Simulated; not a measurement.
System: TlZnAgC₆N₆.

The calculation's input:

```
crystal:
  lattice:
    - [0.0, 5.5179704434, 5.5179704434]
    - [5.5179704434, 0.0, 5.5179704434]
    - [5.5179704434, 5.5179704434, 0.0]
  atoms:
    - { symbol: Zn, position: [0.5, 0.5, 0.5] }
    - { symbol: Tl, position: [0.25, 0.25, 0.25] }
    - { symbol: Ag, position: [0.0, 0.0, 0.0], spin: 0.77 }
    - { symbol: C, position: [0.799476833, 0.200523167, 0.200523167] }
    - { symbol: C, position: [0.799476833, 0.200523167, 0.799476833] }
    - { symbol: C, position: [0.799476833, 0.799476833, 0.200523167] }
    - { symbol: C, position: [0.200523167, 0.799476833, 0.799476833] }
    - { symbol: C, position: [0.200523167, 0.799476833, 0.200523167] }
    - { symbol: C, position: [0.200523167, 0.200523167, 0.799476833] }
    - { symbol: "N", position: [0.6938363578, 0.3061636422, 0.3061636422] }
    - { symbol: "N", position: [0.6938363578, 0.3061636422, 0.6938363578] }
    - { symbol: "N", position: [0.6938363578, 0.6938363578, 0.3061636422] }
    - { symbol: "N", position: [0.3061636422, 0.6938363578, 0.6938363578] }
    - { symbol: "N", position: [0.3061636422, 0.6938363578, 0.3061636422] }
    - { symbol: "N", position: [0.3061636422, 0.3061636422, 0.6938363578] }
basis:
  ecutwfc: 420
kpoints:
  mp_grid: { grid: [6, 6, 6] }
hamiltonian:
  xc: pbe
scf:
  occupations: { method: gaussian, width: 0.02 }
output:
  forces: true
  stress: true
  eigenvalues: true
  populations: true
  write_density: true
  write_potential: true
  elf: true
  volumetric_format: npy
magnetization:
  spin_polarized: true
relax:
  adjacent_minimum: "off"
  f_tol: 0.01
  max_steps: 80
  cell: { stress_tol: 0.05 }
```

Command:

```sh
dft run input.yaml --threads 1 --pin off --max-ram 2560MiB --backend cpu --events-out ev --progress --plain --runs-dir out
```

Below, planes, directions and counts refer to the conventional cell (a = 11.05 Å, b = 11.05 Å, c = 11.05 Å, α = 90.00°, β = 90.00°, γ = 90.00°).

Space group F-43m; a structure generated by program, which may or may not match a known phase; spin-polarised.

Level of theory: DFT PBE, scalar-relativistic, plane waves, PAW.

> Predict the valence pseudo-density, electron localisation function and spin density between the atoms.

C–N (1.17 Å): ρ is about 3.5 e/Å³ halfway; the ELF peaks at about 0.85 between the atoms (inside overlapping PAW spheres, so only a guide): a short, multiple covalent bond.
Zn–N (2.14 Å): ρ at the midpoint is about 0.43 e/Å³; the ELF peaks at about 0.90 in the valence shell of N, 0.7 Å from its nucleus, and is about 0.25 at the midpoint (no localised pair shows between them).
Ag–C (2.22 Å): ρ is about 0.57 e/Å³ halfway; the ELF peaks at about 0.95 in the valence shell of C, 0.6 Å from its nucleus, and is about 0.20 at the midpoint.
Tl–C (3.94 Å): the density is about 0.02 e/Å³ at the midpoint; the ELF is about 0 at the midpoint (no localised pair shows between them).
The largest spin moments sit on Ag: +0.7 μB (×4) in one cell of 60 atoms, with smaller moments on other sites: C (up to +0.07 μB): parallel main moments, as they must be, since the calculation's own cell holds one magnetic site. The cell of the calculation (15 atoms) carries 2.0 μB of net spin moment.

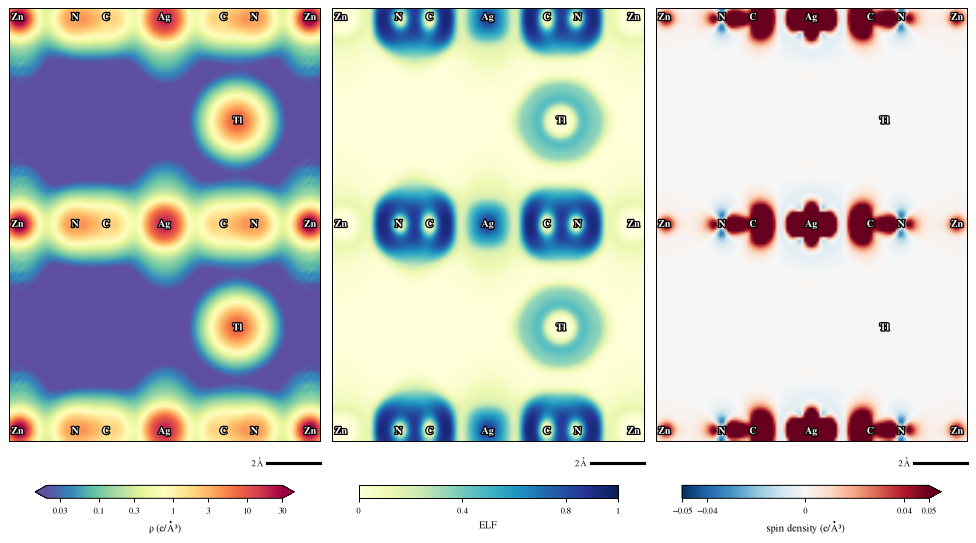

Computed valence pseudo-density, electron localisation function and spin density on the (110) plane of the conventional cell, in this order. 

Timing: the PBE cell relaxation behind this (15 atoms in its input) took 82 s (wall time) on one thread of AMD EPYC 9R45 (Zen 5), with a peak memory of 1 GiB. The host was shared, so the time is rough. The program was a development build.
